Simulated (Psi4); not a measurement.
## B2H4Cl (charge −1): energy and gradient calculation

- system: B2H4Cl, charge −1, SMILES [BH3-]BCl
- method: HF/cc-pVDZ, RHF (Psi4 1.11)

The geometry comes from this level: GFN2-xTB.

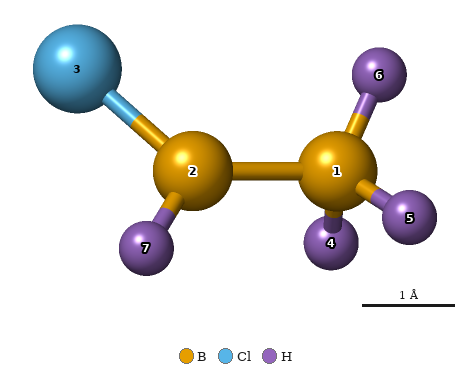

The structure as given in the input (ball-and-stick view, seen at a tilt; atoms are numbered from 1 in the order of the input).

### The input (run.py)
```python
import psi4

psi4.set_memory('1600 MB')
psi4.set_num_threads(1)
psi4.set_output_file('run.log', False)

with open('b2clh4.xyz') as f:
    atoms = ''.join(f.readlines()[2:])
geom = psi4.geometry('-1 1\n' + atoms + 'symmetry c1\nno_reorient\nno_com')

options = {'puream': True, 'e_convergence': 1e-09, 'd_convergence': 1e-08, 'scf_type': 'pk'}
psi4.set_options(options)

e = psi4.gradient('scf/cc-pVDZ')
print('gradient / Eh bohr^-1')
print(e.np.round(6))
```

### File b2clh4.xyz
```
7
B2ClH4
B     -0.652560     0.420920    -0.048340
B      0.833980    -0.327180     0.003960
Cl     1.421600    -1.344170     1.322400
H     -1.345000    -0.438940    -0.612090
H     -0.679840     1.406970    -0.776110
H     -1.193070     0.683960     1.014550
H      1.614890    -0.401560    -0.904370
```

Machine: 1 thread of AMD EPYC (Zen 3), 192 GiB of memory available, shared host.

Run as:
```bash
python run.py
```

### Output
```
[ 0.00743461 -0.01160254  0.02214203]
 [-0.01287119  0.02084903 -0.02918185]
 [ 0.00236117  0.00787105  0.00432447]
 [-0.00206372 -0.00710524  0.00604602]
 [ 0.00177936 -0.00061275 -0.00964448]
 [-0.00594571 -0.00115607  0.00681682]]

    h
    h
    h

    -----------------------------------------------------------------------

    Memory:     1.5 GiB
    Threads:    1
                ecpint, einsums, f̶o̶r̶t̶e̶, gauxc, gcp, g̶d̶m̶a̶, geometric, g̶p̶u̶_̶d̶f̶c̶c̶,
                i̶n̶t̶e̶g̶r̶a̶t̶o̶r̶x̶x̶, i̶p̶i̶, libefp, m̶d̶i̶, m̶p̶2̶d̶, m̶r̶c̶c̶, ooo,
                o̶p̶e̶n̶f̶e̶r̶m̶i̶o̶n̶p̶s̶i̶4̶, pcmsolver, p̶s̶i̶4̶f̶o̶c̶k̶c̶i̶, p̶s̶i̶x̶a̶s̶,
                p̶y̶e̶i̶n̶s̶u̶m̶s̶, r̶e̶s̶p̶, s̶i̶m̶i̶n̶t̶, s̶n̶s̶m̶p̶2̶,
                v̶2̶r̶d̶m̶_̶c̶a̶s̶s̶c̶f̶

gradient() will perform analytic gradient computation.

   => Loading Basis Set <=

    Name: CC-PVDZ
    Role: ORBITAL
    Keyword: BASIS

         ---------------------------------------------------------
                                   SCF
                              RHF Reference
                        1 Threads,   1525 MiB Core
         ---------------------------------------------------------

  ==> Geometry <==

    Molecular point group: c1
    Full point group: C1

    Geometry (in Angstrom), charge = -1, multiplicity = 1:

       Center              X                  Y                   Z               Mass
    ------------   -----------------  -----------------  -----------------  -----------------
         B           -0.652560000000     0.420920000000    -0.048340000000    11.009305360000
         B            0.833980000000    -0.327180000000     0.003960000000    11.009305360000
         CL           1.421600000000    -1.344170000000     1.322400000000    34.968852682000
         H           -1.345000000000    -0.438940000000    -0.612090000000     1.007825032230
         H           -0.679840000000     1.406970000000    -0.776110000000     1.007825032230
         H           -1.193070000000     0.683960000000     1.014550000000     1.007825032230
         H            1.614890000000    -0.401560000000    -0.904370000000     1.007825032230

  Running in c1 symmetry.

  Rotational constants: A =      1.32801  B =      0.07958  C =      0.07644 [cm^-1]
  Rotational constants: A =  39812.66925  B =   2385.78697  C =   2291.69172 [MHz]
  Nuclear repulsion =   73.711127415155133

  Charge       = -1
  Multiplicity = 1
  Electrons    = 32
  Nalpha       = 16
  Nbeta        = 16

  ==> Algorithm <==

  SCF Algorithm Type is PK.
  DIIS enabled.
  MOM disabled.
  Fractional occupation disabled.
  Guess Type is SAD.
  Energy threshold   = 1.00e-09
  Density threshold  = 1.00e-08
  Integral threshold = 1.00e-12

  ==> Primary Basis <==

  Basis Set: CC-PVDZ
    Blend: CC-PVDZ
    Number of shells: 32
    Number of basis functions: 66
    Number of Cartesian functions: 69
    Spherical Harmonics?: true
    Max angular momentum: 2

  ==> Integral Setup <==

  Using in-core PK algorithm.
   Calculation information:
      Number of atoms:                   7
      Number of AO shells:              32
      Number of primitives:            114
      Number of atomic orbitals:        69
      Number of basis functions:        66

      Integral cutoff                 1.00e-12
      Number of threads:                 1

  Performing in-core PK
  Using 4890732 doubles for integral storage.
  We computed 138453 shell quartets total.
  Whereas there are 139656 unique shell quartets.

  ==> DiskJK: Disk-Based J/K Matrices <==

    J tasked:                  Yes
    K tasked:                  Yes
    wK tasked:                  No
    Memory [MiB]:             1144
    Schwarz Cutoff:          1E-12

  Minimum eigenvalue in the overlap matrix is 3.7837436522E-03.
  Reciprocal condition number of the overlap matrix is 7.5800961685E-04.
    Using symmetric orthogonalization.

  ==> Pre-Iterations <==

  SCF Guess: Superposition of Atomic Densities via on-the-fly atomic UHF (no occupation information).

   -------------------------
    Irrep   Nso     Nmo
   -------------------------
     A         66      66
   -------------------------
    Total      66      66
   -------------------------

  ==> Iterations <==

                        Total Energy        Delta E     RMS |[F,P]|

   @RHF iter SAD:  -510.43121470425899   -5.10431e+02   0.00000e+00
   @RHF iter   1:  -511.11171998547661   -6.80505e-01   5.34451e-03 ADIIS/DIIS
   @RHF iter   2:  -511.20174359569967   -9.00236e-02   1.87378e-03 ADIIS/DIIS
   @RHF iter   3:  -511.21304503779334   -1.13014e-02   3.61867e-04 ADIIS/DIIS
   @RHF iter   4:  -511.21401485048506   -9.69813e-04   1.28526e-04 ADIIS/DIIS
   @RHF iter   5:  -511.21411495838146   -1.00108e-04   2.59849e-05 DIIS
   @RHF iter   6:  -511.21412109163134   -6.13325e-06   6.49721e-06 DIIS
   @RHF iter   7:  -511.21412145350877   -3.61877e-07   2.06006e-06 DIIS
   @RHF iter   8:  -511.21412150219595   -4.86872e-08   7.56238e-07 DIIS
   @RHF iter   9:  -511.21412151093659   -8.74064e-09   2.88346e-07 DIIS
   @RHF iter  10:  -511.21412151231630   -1.37970e-09   7.79561e-08 DIIS
   @RHF iter  11:  -511.21412151240111   -8.48104e-11   1.58930e-08 DIIS
   @RHF iter  12:  -511.21412151240304   -1.93268e-12   3.50540e-09 DIIS
  Energy and wave function converged.

  ==> Post-Iterations <==

    Orbital Energies [Eh]
    ---------------------

    Doubly Occupied:

       1A   -104.638871     2A    -10.367922     3A     -7.835076
       4A     -7.833188     5A     -7.832519     6A     -7.432930
       7A     -7.296428     8A     -0.921384     9A     -0.523000
      10A     -0.436680    11A     -0.347910    12A     -0.301117
      13A     -0.280520    14A     -0.210059    15A     -0.201832
      16A     -0.168967

    Virtual:

      17A      0.294568    18A      0.419837    19A      0.430157
      20A      0.448392    21A      0.468328    22A      0.493144
      23A      0.510023    24A      0.606182    25A      0.634562
      26A      0.649157    27A      0.679735    28A      0.706642
      29A      0.745102    30A      0.849058    31A      0.869023
      32A      0.920462    33A      0.949532    34A      0.987432
      35A      1.016152    36A      1.023655    37A      1.054565
      38A      1.079662    39A      1.109116    40A      1.151939
      41A      1.180041    42A      1.227297    43A      1.244215
      44A      1.297680    45A      1.346886    46A      1.420023
      47A      1.468884    48A      1.585055    49A      1.644094
      50A      1.741657    51A      1.772144    52A      1.812611
      53A      1.847434    54A      1.870432    55A      1.909232
      56A      2.036184    57A      2.113452    58A      2.272968
      59A      2.296435    60A      2.421604    61A      2.549378
      62A      2.594929    63A      2.736730    64A      2.800453
      65A      2.826486    66A      2.869361

    Final Occupation by Irrep:
              A
    DOCC [    16 ]
    NA   [    16 ]
    NB   [    16 ]

  @RHF Final Energy:  -511.21412151240304

   => Energetics <=

    Nuclear Repulsion Energy =             73.7111274151551328
    One-Electron Energy =                -856.5936928220467053
    Two-Electron Energy =                 271.6684438944885187
    Total Energy =                       -511.2141215124030396

Computation Completed

Properties will be evaluated at   0.000000,   0.000000,   0.000000 [a0]

Properties computed using the SCF density matrix

 Multipole Moments:

 ------------------------------------------------------------------------------------
     Multipole            Electronic (a.u.)      Nuclear  (a.u.)        Total (a.u.)
 ------------------------------------------------------------------------------------

 L = 1.  Multiply by 2.5417464519 to convert [e a0] to [Debye]
 Dipole X            :        -43.8740075           44.3542910            0.4802836
 Dipole Y            :         39.8606935          -39.9332389           -0.0725454
 Dipole Z            :        -40.0556469           39.6481171           -0.4075299
 Magnitude           :                                                    0.6340471

 ------------------------------------------------------------------------------------

	total time  =          2 seconds =       0.03 minutes

         ------------------------------------------------------------
                                   SCF GRAD
         ------------------------------------------------------------

  ==> Geometry <==

    Molecular point group: c1
    Full point group: C1

    Geometry (in Angstrom), charge = -1, multiplicity = 1:

       Center              X                  Y                   Z               Mass
    ------------   -----------------  -----------------  -----------------  -----------------
         B           -0.652560000000     0.420920000000    -0.048340000000    11.009305360000
         B            0.833980000000    -0.327180000000     0.003960000000    11.009305360000
         CL           1.421600000000    -1.344170000000     1.322400000000    34.968852682000
         H           -1.345000000000    -0.438940000000    -0.612090000000     1.007825032230
         H           -0.679840000000     1.406970000000    -0.776110000000     1.007825032230
         H           -1.193070000000     0.683960000000     1.014550000000     1.007825032230
         H            1.614890000000    -0.401560000000    -0.904370000000     1.007825032230

  Nuclear repulsion =   73.711127415155133

  ==> Basis Set <==

  Basis Set: CC-PVDZ
    Blend: CC-PVDZ
    Number of shells: 32
    Number of basis functions: 66
    Number of Cartesian functions: 69
    Spherical Harmonics?: true
    Max angular momentum: 2

  ==> DirectJKGrad: Integral-Direct SCF Gradients <==

    Gradient:                    1
    J tasked:                  Yes
    K tasked:                  Yes
    wK tasked:                  No
    Integrals threads:           1
    Schwarz Cutoff:          1E-12

  -Total Gradient:
     Atom            X                  Y                   Z
    ------   -----------------  -----------------  -----------------
       1        0.009305486362    -0.008243481124    -0.000503004985
       2        0.007434607661    -0.011602541671     0.022142029241
       3       -0.012871191600     0.020849029007    -0.029181851337
       4        0.002361172657     0.007871051850     0.004324465687
       5       -0.002063719304    -0.007105237703     0.006046023794
       6        0.001779358917    -0.000612751299    -0.009644481001
       7       -0.005945714694    -0.001156069056     0.006816818579

	total time  =          4 seconds =       0.07 minutes
```

### Standard output
```
gradient / Eh bohr^-1
[[ 0.009305 -0.008243 -0.000503]
 [ 0.007435 -0.011603  0.022142]
 [-0.012871  0.020849 -0.029182]
 [ 0.002361  0.007871  0.004324]
 [-0.002064 -0.007105  0.006046]
 [ 0.001779 -0.000613 -0.009644]
 [-0.005946 -0.001156  0.006817]]
```

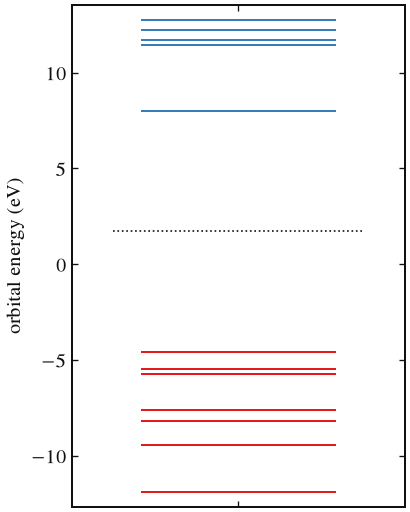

Orbital energies near the frontier; the dotted line parts filled from empty levels, and levels within 0.02 eV of each other stand side by side. Highest filled −4.60 eV, lowest empty 8.02 eV, 12.62 eV apart.

### Key numbers

- outcome: converged
- total energy: −511.214122 hartree
- basis functions: 66
- largest force: 1.959 eV/Å
- HOMO: −4.60 eV
- LUMO: 8.02 eV
- wall time: 7.8 s
- peak memory: 0.32 GiB
